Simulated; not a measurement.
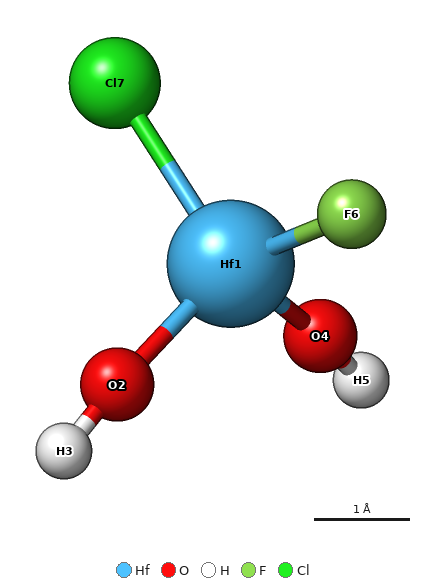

**Figure 1.** The structure as given in the input (ball-and-stick view, seen at a tilt; atoms are numbered from 1 in the order of the input). Sticks mark near contacts. Bond lengths as drawn: Cl–Hf 2.37 Å, F–Hf 1.91 Å, Hf–O 1.91 Å and H–O 0.96 Å.

# Run report: HfH2ClO2F, molecular dynamics (part 1 of 5)

System: HfH2ClO2F.
Method: RKS PBE0/def2-SVP.

It belongs to a series of runs on one base structure; here: dynamics from the start. Figures and captions count atoms from 1; the log counts them from 0 in places.

Input file:
```yaml
crystal:
  periodic: [false, false, false]
  atoms:
    - { symbol: Hf, position_ang: [-0.153621, -0.16065, -0.079833] }
    - { symbol: O, position_ang: [-0.379981, -0.131435, 1.814848] }
    - { symbol: H, position_ang: [-0.399044, -0.118924, 2.76975] }
    - { symbol: O, position_ang: [1.686435, -0.362049, -0.544183] }
    - { symbol: H, position_ang: [2.627139, -0.455146, -0.680883] }
    - { symbol: F, position_ang: [-0.779244, 1.503096, -0.790492] }
    - { symbol: Cl, position_ang: [-1.410285, -1.948992, -1.005907] }
basis:
  gaussian: { orbitals: def2-SVP }
hamiltonian:
  xc: pbe0
md:
  timestep: 0.5
  n_steps: 166
  ensemble: nve
  temperature: 400.0
  initial_velocities: maxwell_boltzmann
  seed: 865856
```

Run as:
```bash
dft run input.yaml --threads 2 --pin off --max-ram 3072MiB --backend cpu --events-out ev --progress --plain --runs-dir out
```

What the program printed:
```
Engine: dft, aarch64-unknown-linux-gnu
Functional definition: PBE0
  parameter a = 0.25
  parameter kappa = 0.804
  parameter beta = 0.06672455060314922
  exchange = (1 - a)*pbe_x(kappa = kappa, mu = beta*pi^2/3) + a*exact_x
  correlation = pbe_c(beta = beta)
1037 factors; integrals over basis functions are off by at most 2.9e-4 eV
mean field evaluation 1: about -20649.6658 eV, gradient 7.9e1 eV
mean field evaluation 2: about -20608.8416 eV, gradient 1.7e2 eV
mean field evaluation 4: about -20660.3598 eV, gradient 5.2e0 eV
mean field evaluation 8: about -20660.4558 eV, gradient 4.6e-1 eV
mean field evaluation 16: about -20660.4563 eV, gradient 2.9e-5 eV
mean field -20660.45626045 eV, -759.2577634113 hartree, gradient 2.8e-5 eV, S^2 0.000000; 0 other end points of the search recorded, 0 dependent functions left out
the calculation of the forces begins
reference -20660.45631711 eV, -759.2577654934 hartree; 28, 28 occupied and 74, 74 virtual orbitals, 1037 factors
md step     0: t =     0.00 fs  T =   400.0 K  F+E_penalty+E_count = -20660.45626045 eV  E_kin = 0.258520 eV  conserved = -20660.19774045 eV  (28 SCF iters)
these checks for a lower state are left out or cut short: starts, cluster_reference, orbital_swaps, neighbouring_geometries, increment
1037 factors; integrals over basis functions are off by at most 2.9e-4 eV
mean field -20660.45387856 eV, -759.2576758785 hartree, gradient 1.3e-5 eV, S^2 0.000000; 0 other end points of the search recorded, 0 dependent functions left out
the calculation of the forces begins
reference -20660.45393523 eV, -759.2576779610 hartree; 28, 28 occupied and 74, 74 virtual orbitals, 1037 factors
md step     1: t =     0.50 fs  T =   396.4 K  F+E_penalty+E_count = -20660.45387856 eV  E_kin = 0.256215 eV  conserved = -20660.19766339 eV  (32 SCF iters)
[... from here on the SCF iterations and repeated set-up lines of each step are left out, up to the last step ...]
md step     2: t =     1.00 fs  T =   387.5 K  F+E_penalty+E_count = -20660.44791719 eV  E_kin = 0.250420 eV  conserved = -20660.19749671 eV  (32 SCF iters)
md step     3: t =     1.50 fs  T =   376.9 K  F+E_penalty+E_count = -20660.44093989 eV  E_kin = 0.243610 eV  conserved = -20660.19733012 eV  (32 SCF iters)
md step     4: t =     2.00 fs  T =   368.7 K  F+E_penalty+E_count = -20660.43553172 eV  E_kin = 0.238287 eV  conserved = -20660.19724446 eV  (32 SCF iters)
md step     5: t =     2.50 fs  T =   364.8 K  F+E_penalty+E_count = -20660.43303226 eV  E_kin = 0.235755 eV  conserved = -20660.19727738 eV  (32 SCF iters)
md step     6: t =     3.00 fs  T =   364.4 K  F+E_penalty+E_count = -20660.43293422 eV  E_kin = 0.235523 eV  conserved = -20660.19741169 eV  (32 SCF iters)
md step     7: t =     3.50 fs  T =   364.5 K  F+E_penalty+E_count = -20660.43315322 eV  E_kin = 0.235570 eV  conserved = -20660.19758300 eV  (32 SCF iters)
md step     8: t =     4.00 fs  T =   361.0 K  F+E_penalty+E_count = -20660.43104355 eV  E_kin = 0.233339 eV  conserved = -20660.19770459 eV  (32 SCF iters)
md step     9: t =     4.50 fs  T =   351.3 K  F+E_penalty+E_count = -20660.42475520 eV  E_kin = 0.227050 eV  conserved = -20660.19770516 eV  (32 SCF iters)
md step    10: t =     5.00 fs  T =   335.4 K  F+E_penalty+E_count = -20660.41432864 eV  E_kin = 0.216759 eV  conserved = -20660.19756980 eV  (32 SCF iters)
md step    11: t =     5.50 fs  T =   316.4 K  F+E_penalty+E_count = -20660.40188524 eV  E_kin = 0.204520 eV  conserved = -20660.19736507 eV  (32 SCF iters)
md step    12: t =     6.00 fs  T =   299.2 K  F+E_penalty+E_count = -20660.39057450 eV  E_kin = 0.193361 eV  conserved = -20660.19721353 eV  (32 SCF iters)
md step    13: t =     6.50 fs  T =   287.0 K  F+E_penalty+E_count = -20660.38270765 eV  E_kin = 0.185494 eV  conserved = -20660.19721409 eV  (31 SCF iters)
md step    14: t =     7.00 fs  T =   279.9 K  F+E_penalty+E_count = -20660.37827771 eV  E_kin = 0.180913 eV  conserved = -20660.19736506 eV  (32 SCF iters)
md step    15: t =     7.50 fs  T =   274.5 K  F+E_penalty+E_count = -20660.37498690 eV  E_kin = 0.177423 eV  conserved = -20660.19756416 eV  (32 SCF iters)
md step    16: t =     8.00 fs  T =   266.3 K  F+E_penalty+E_count = -20660.36978035 eV  E_kin = 0.172094 eV  conserved = -20660.19768639 eV  (32 SCF iters)
md step    17: t =     8.50 fs  T =   252.3 K  F+E_penalty+E_count = -20660.36074733 eV  E_kin = 0.163081 eV  conserved = -20660.19766659 eV  (29 SCF iters)
md step    18: t =     9.00 fs  T =   233.1 K  F+E_penalty+E_count = -20660.34814823 eV  E_kin = 0.150622 eV  conserved = -20660.19752601 eV  (32 SCF iters)
md step    19: t =     9.50 fs  T =   211.6 K  F+E_penalty+E_count = -20660.33412519 eV  E_kin = 0.136781 eV  conserved = -20660.19734444 eV  (32 SCF iters)
md step    20: t =    10.00 fs  T =   192.3 K  F+E_penalty+E_count = -20660.32148414 eV  E_kin = 0.124272 eV  conserved = -20660.19721208 eV  (32 SCF iters)
md step    21: t =    10.50 fs  T =   178.1 K  F+E_penalty+E_count = -20660.31228593 eV  E_kin = 0.115097 eV  conserved = -20660.19718871 eV  (32 SCF iters)
md step    22: t =    11.00 fs  T =   169.6 K  F+E_penalty+E_count = -20660.30690068 eV  E_kin = 0.109619 eV  conserved = -20660.19728163 eV  (32 SCF iters)
md step    23: t =    11.50 fs  T =   164.7 K  F+E_penalty+E_count = -20660.30388765 eV  E_kin = 0.106442 eV  conserved = -20660.19744520 eV  (32 SCF iters)
md step    24: t =    12.00 fs  T =   159.5 K  F+E_penalty+E_count = -20660.30071468 eV  E_kin = 0.103116 eV  conserved = -20660.19759903 eV  (32 SCF iters)
md step    25: t =    12.50 fs  T =   150.6 K  F+E_penalty+E_count = -20660.29502450 eV  E_kin = 0.097364 eV  conserved = -20660.19766003 eV  (32 SCF iters)
md step    26: t =    13.00 fs  T =   136.7 K  F+E_penalty+E_count = -20660.28592380 eV  E_kin = 0.088340 eV  conserved = -20660.19758341 eV  (32 SCF iters)
md step    27: t =    13.50 fs  T =   119.5 K  F+E_penalty+E_count = -20660.27464692 eV  E_kin = 0.077249 eV  conserved = -20660.19739839 eV  (32 SCF iters)
md step    28: t =    14.00 fs  T =   103.4 K  F+E_penalty+E_count = -20660.26406538 eV  E_kin = 0.066856 eV  conserved = -20660.19720895 eV  (32 SCF iters)
md step    29: t =    14.50 fs  T =    92.8 K  F+E_penalty+E_count = -20660.25708183 eV  E_kin = 0.059946 eV  conserved = -20660.19713587 eV  (32 SCF iters)
md step    30: t =    15.00 fs  T =    89.1 K  F+E_penalty+E_count = -20660.25480862 eV  E_kin = 0.057580 eV  conserved = -20660.19722874 eV  (32 SCF iters)
md step    31: t =    15.50 fs  T =    90.4 K  F+E_penalty+E_count = -20660.25582956 eV  E_kin = 0.058405 eV  conserved = -20660.19742498 eV  (32 SCF iters)
md step    32: t =    16.00 fs  T =    92.1 K  F+E_penalty+E_count = -20660.25713693 eV  E_kin = 0.059539 eV  conserved = -20660.19759825 eV  (32 SCF iters)
md step    33: t =    16.50 fs  T =    90.3 K  F+E_penalty+E_count = -20660.25603956 eV  E_kin = 0.058390 eV  conserved = -20660.19764907 eV  (32 SCF iters)
md step    34: t =    17.00 fs  T =    83.8 K  F+E_penalty+E_count = -20660.25169949 eV  E_kin = 0.054139 eV  conserved = -20660.19756038 eV  (32 SCF iters)
md step    35: t =    17.50 fs  T =    74.3 K  F+E_penalty+E_count = -20660.24543425 eV  E_kin = 0.048043 eV  conserved = -20660.19739084 eV  (32 SCF iters)
md step    36: t =    18.00 fs  T =    65.9 K  F+E_penalty+E_count = -20660.23983999 eV  E_kin = 0.042608 eV  conserved = -20660.19723161 eV  (29 SCF iters)
md step    37: t =    18.50 fs  T =    62.2 K  F+E_penalty+E_count = -20660.23738073 eV  E_kin = 0.040221 eV  conserved = -20660.19715977 eV  (32 SCF iters)
md step    38: t =    19.00 fs  T =    64.9 K  F+E_penalty+E_count = -20660.23917532 eV  E_kin = 0.041968 eV  conserved = -20660.19720726 eV  (32 SCF iters)
md step    39: t =    19.50 fs  T =    72.9 K  F+E_penalty+E_count = -20660.24448699 eV  E_kin = 0.047136 eV  conserved = -20660.19735128 eV  (32 SCF iters)
md step    40: t =    20.00 fs  T =    82.9 K  F+E_penalty+E_count = -20660.25108032 eV  E_kin = 0.053556 eV  conserved = -20660.19752472 eV  (32 SCF iters)
md step    41: t =    20.50 fs  T =    90.7 K  F+E_penalty+E_count = -20660.25628100 eV  E_kin = 0.058639 eV  conserved = -20660.19764207 eV  (32 SCF iters)
md step    42: t =    21.00 fs  T =    93.9 K  F+E_penalty+E_count = -20660.25831541 eV  E_kin = 0.060679 eV  conserved = -20660.19763633 eV  (32 SCF iters)
md step    43: t =    21.50 fs  T =    92.6 K  F+E_penalty+E_count = -20660.25733264 eV  E_kin = 0.059833 eV  conserved = -20660.19749923 eV  (32 SCF iters)
md step    44: t =    22.00 fs  T =    90.0 K  F+E_penalty+E_count = -20660.25549109 eV  E_kin = 0.058189 eV  conserved = -20660.19730254 eV  (32 SCF iters)
md step    45: t =    22.50 fs  T =    90.8 K  F+E_penalty+E_count = -20660.25582540 eV  E_kin = 0.058657 eV  conserved = -20660.19716847 eV  (32 SCF iters)
md step    46: t =    23.00 fs  T =    97.8 K  F+E_penalty+E_count = -20660.26038321 eV  E_kin = 0.063194 eV  conserved = -20660.19718916 eV  (32 SCF iters)
md step    47: t =    23.50 fs  T =   110.6 K  F+E_penalty+E_count = -20660.26884497 eV  E_kin = 0.071491 eV  conserved = -20660.19735439 eV  (32 SCF iters)
md step    48: t =    24.00 fs  T =   125.5 K  F+E_penalty+E_count = -20660.27867994 eV  E_kin = 0.081122 eV  conserved = -20660.19755796 eV  (32 SCF iters)
md step    49: t =    24.50 fs  T =   137.8 K  F+E_penalty+E_count = -20660.28674217 eV  E_kin = 0.089064 eV  conserved = -20660.19767789 eV  (32 SCF iters)
md step    50: t =    25.00 fs  T =   144.6 K  F+E_penalty+E_count = -20660.29113227 eV  E_kin = 0.093477 eV  conserved = -20660.19765557 eV  (32 SCF iters)
md step    51: t =    25.50 fs  T =   146.4 K  F+E_penalty+E_count = -20660.29212950 eV  E_kin = 0.094612 eV  conserved = -20660.19751759 eV  (32 SCF iters)
md step    52: t =    26.00 fs  T =   146.2 K  F+E_penalty+E_count = -20660.29182080 eV  E_kin = 0.094475 eV  conserved = -20660.19734538 eV  (32 SCF iters)
md step    53: t =    26.50 fs  T =   148.0 K  F+E_penalty+E_count = -20660.29285620 eV  E_kin = 0.095629 eV  conserved = -20660.19722707 eV  (32 SCF iters)
md step    54: t =    27.00 fs  T =   154.5 K  F+E_penalty+E_count = -20660.29707157 eV  E_kin = 0.099854 eV  conserved = -20660.19721804 eV  (32 SCF iters)
md step    55: t =    27.50 fs  T =   166.0 K  F+E_penalty+E_count = -20660.30461015 eV  E_kin = 0.107289 eV  conserved = -20660.19732135 eV  (30 SCF iters)
md step    56: t =    28.00 fs  T =   180.1 K  F+E_penalty+E_count = -20660.31386819 eV  E_kin = 0.116379 eV  conserved = -20660.19748931 eV  (32 SCF iters)
md step    57: t =    28.50 fs  T =   192.8 K  F+E_penalty+E_count = -20660.32224760 eV  E_kin = 0.124605 eV  conserved = -20660.19764229 eV  (32 SCF iters)
md step    58: t =    29.00 fs  T =   200.7 K  F+E_penalty+E_count = -20660.32741058 eV  E_kin = 0.129710 eV  conserved = -20660.19770018 eV  (32 SCF iters)
md step    59: t =    29.50 fs  T =   202.5 K  F+E_penalty+E_count = -20660.32852166 eV  E_kin = 0.130900 eV  conserved = -20660.19762195 eV  (32 SCF iters)
md step    60: t =    30.00 fs  T =   200.2 K  F+E_penalty+E_count = -20660.32685071 eV  E_kin = 0.129411 eV  conserved = -20660.19743964 eV  (32 SCF iters)
md step    61: t =    30.50 fs  T =   198.0 K  F+E_penalty+E_count = -20660.32523711 eV  E_kin = 0.127980 eV  conserved = -20660.19725735 eV  (32 SCF iters)
md step    62: t =    31.00 fs  T =   200.0 K  F+E_penalty+E_count = -20660.32648058 eV  E_kin = 0.129288 eV  conserved = -20660.19719274 eV  (32 SCF iters)
md step    63: t =    31.50 fs  T =   207.8 K  F+E_penalty+E_count = -20660.33156552 eV  E_kin = 0.134274 eV  conserved = -20660.19729102 eV  (32 SCF iters)
md step    64: t =    32.00 fs  T =   218.9 K  F+E_penalty+E_count = -20660.33898865 eV  E_kin = 0.141501 eV  conserved = -20660.19748723 eV  (32 SCF iters)
md step    65: t =    32.50 fs  T =   229.1 K  F+E_penalty+E_count = -20660.34573472 eV  E_kin = 0.148079 eV  conserved = -20660.19765593 eV  (32 SCF iters)
md step    66: t =    33.00 fs  T =   234.4 K  F+E_penalty+E_count = -20660.34917372 eV  E_kin = 0.151473 eV  conserved = -20660.19770071 eV  (32 SCF iters)
md step    67: t =    33.50 fs  T =   233.6 K  F+E_penalty+E_count = -20660.34855378 eV  E_kin = 0.150946 eV  conserved = -20660.19760729 eV  (32 SCF iters)
md step    68: t =    34.00 fs  T =   228.7 K  F+E_penalty+E_count = -20660.34526059 eV  E_kin = 0.147825 eV  conserved = -20660.19743557 eV  (32 SCF iters)
md step    69: t =    34.50 fs  T =   223.8 K  F+E_penalty+E_count = -20660.34192181 eV  E_kin = 0.144646 eV  conserved = -20660.19727597 eV  (32 SCF iters)
md step    70: t =    35.00 fs  T =   222.5 K  F+E_penalty+E_count = -20660.34100619 eV  E_kin = 0.143802 eV  conserved = -20660.19720376 eV  (32 SCF iters)
md step    71: t =    35.50 fs  T =   226.5 K  F+E_penalty+E_count = -20660.34363838 eV  E_kin = 0.146389 eV  conserved = -20660.19724897 eV  (32 SCF iters)
md step    72: t =    36.00 fs  T =   234.8 K  F+E_penalty+E_count = -20660.34911687 eV  E_kin = 0.151729 eV  conserved = -20660.19738808 eV  (32 SCF iters)
md step    73: t =    36.50 fs  T =   244.0 K  F+E_penalty+E_count = -20660.35528194 eV  E_kin = 0.157727 eV  conserved = -20660.19755475 eV  (32 SCF iters)
md step    74: t =    37.00 fs  T =   250.5 K  F+E_penalty+E_count = -20660.35956352 eV  E_kin = 0.161898 eV  conserved = -20660.19766532 eV  (29 SCF iters)
md step    75: t =    37.50 fs  T =   251.6 K  F+E_penalty+E_count = -20660.36029287 eV  E_kin = 0.162639 eV  conserved = -20660.19765421 eV  (32 SCF iters)
md step    76: t =    38.00 fs  T =   247.8 K  F+E_penalty+E_count = -20660.35769895 eV  E_kin = 0.160185 eV  conserved = -20660.19751407 eV  (32 SCF iters)
md step    77: t =    38.50 fs  T =   242.4 K  F+E_penalty+E_count = -20660.35398306 eV  E_kin = 0.156667 eV  conserved = -20660.19731589 eV  (32 SCF iters)
md step    78: t =    39.00 fs  T =   239.9 K  F+E_penalty+E_count = -20660.35219607 eV  E_kin = 0.155015 eV  conserved = -20660.19718083 eV  (32 SCF iters)
md step    79: t =    39.50 fs  T =   243.2 K  F+E_penalty+E_count = -20660.35439615 eV  E_kin = 0.157196 eV  conserved = -20660.19719985 eV  (32 SCF iters)
md step    80: t =    40.00 fs  T =   252.1 K  F+E_penalty+E_count = -20660.36028703 eV  E_kin = 0.162925 eV  conserved = -20660.19736241 eV  (32 SCF iters)
md step    81: t =    40.50 fs  T =   262.8 K  F+E_penalty+E_count = -20660.36737869 eV  E_kin = 0.169815 eV  conserved = -20660.19756327 eV  (32 SCF iters)
md step    82: t =    41.00 fs  T =   270.6 K  F+E_penalty+E_count = -20660.37257426 eV  E_kin = 0.174893 eV  conserved = -20660.19768078 eV  (32 SCF iters)
md step    83: t =    41.50 fs  T =   272.9 K  F+E_penalty+E_count = -20660.37402220 eV  E_kin = 0.176366 eV  conserved = -20660.19765639 eV  (32 SCF iters)
md step    84: t =    42.00 fs  T =   270.0 K  F+E_penalty+E_count = -20660.37204206 eV  E_kin = 0.174525 eV  conserved = -20660.19751734 eV  (32 SCF iters)
md step    85: t =    42.50 fs  T =   265.2 K  F+E_penalty+E_count = -20660.36874832 eV  E_kin = 0.171404 eV  conserved = -20660.19734453 eV  (32 SCF iters)
md step    86: t =    43.00 fs  T =   262.4 K  F+E_penalty+E_count = -20660.36680749 eV  E_kin = 0.169582 eV  conserved = -20660.19722590 eV  (32 SCF iters)
md step    87: t =    43.50 fs  T =   264.3 K  F+E_penalty+E_count = -20660.36806401 eV  E_kin = 0.170848 eV  conserved = -20660.19721641 eV  (32 SCF iters)
md step    88: t =    44.00 fs  T =   271.3 K  F+E_penalty+E_count = -20660.37266784 eV  E_kin = 0.175349 eV  conserved = -20660.19731887 eV  (32 SCF iters)
md step    89: t =    44.50 fs  T =   280.9 K  F+E_penalty+E_count = -20660.37902268 eV  E_kin = 0.181537 eV  conserved = -20660.19748593 eV  (32 SCF iters)
md step    90: t =    45.00 fs  T =   289.2 K  F+E_penalty+E_count = -20660.38453271 eV  E_kin = 0.186894 eV  conserved = -20660.19763868 eV  (32 SCF iters)
md step    91: t =    45.50 fs  T =   292.7 K  F+E_penalty+E_count = -20660.38684530 eV  E_kin = 0.189148 eV  conserved = -20660.19769771 eV  (32 SCF iters)
md step    92: t =    46.00 fs  T =   290.1 K  F+E_penalty+E_count = -20660.38508318 eV  E_kin = 0.187461 eV  conserved = -20660.19762200 eV  (32 SCF iters)
md step    93: t =    46.50 fs  T =   283.2 K  F+E_penalty+E_count = -20660.38044954 eV  E_kin = 0.183007 eV  conserved = -20660.19744280 eV  (29 SCF iters)
md step    94: t =    47.00 fs  T =   276.1 K  F+E_penalty+E_count = -20660.37570831 eV  E_kin = 0.178445 eV  conserved = -20660.19726320 eV  (32 SCF iters)
md step    95: t =    47.50 fs  T =   272.9 K  F+E_penalty+E_count = -20660.37359561 eV  E_kin = 0.176395 eV  conserved = -20660.19720050 eV  (32 SCF iters)
md step    96: t =    48.00 fs  T =   275.0 K  F+E_penalty+E_count = -20660.37505545 eV  E_kin = 0.177755 eV  conserved = -20660.19730035 eV  (32 SCF iters)
md step    97: t =    48.50 fs  T =   280.2 K  F+E_penalty+E_count = -20660.37856444 eV  E_kin = 0.181066 eV  conserved = -20660.19749823 eV  (32 SCF iters)
md step    98: t =    49.00 fs  T =   283.8 K  F+E_penalty+E_count = -20660.38109980 eV  E_kin = 0.183431 eV  conserved = -20660.19766862 eV  (32 SCF iters)
md step    99: t =    49.50 fs  T =   282.1 K  F+E_penalty+E_count = -20660.38003286 eV  E_kin = 0.182318 eV  conserved = -20660.19771463 eV  (32 SCF iters)
md step   100: t =    50.00 fs  T =   273.9 K  F+E_penalty+E_count = -20660.37462212 eV  E_kin = 0.177000 eV  conserved = -20660.19762189 eV  (32 SCF iters)
md step   101: t =    50.50 fs  T =   261.2 K  F+E_penalty+E_count = -20660.36626948 eV  E_kin = 0.168819 eV  conserved = -20660.19745063 eV  (32 SCF iters)
md step   102: t =    51.00 fs  T =   248.1 K  F+E_penalty+E_count = -20660.35761625 eV  E_kin = 0.160325 eV  conserved = -20660.19729170 eV  (32 SCF iters)
md step   103: t =    51.50 fs  T =   238.1 K  F+E_penalty+E_count = -20660.35113529 eV  E_kin = 0.153915 eV  conserved = -20660.19722023 eV  (31 SCF iters)
md step   104: t =    52.00 fs  T =   233.1 K  F+E_penalty+E_count = -20660.34794727 eV  E_kin = 0.150682 eV  conserved = -20660.19726567 eV  (32 SCF iters)
md step   105: t =    52.50 fs  T =   232.0 K  F+E_penalty+E_count = -20660.34734701 eV  E_kin = 0.149943 eV  conserved = -20660.19740400 eV  (32 SCF iters)
```

Cost: the PBE0/def2-SVP dynamics run behind this (7 atoms in its input) took 8.5 min on 2 threads of Arm Neoverse V1, with a peak memory of 0.22 GiB. The host was shared, so the time is rough. The program was a development build.
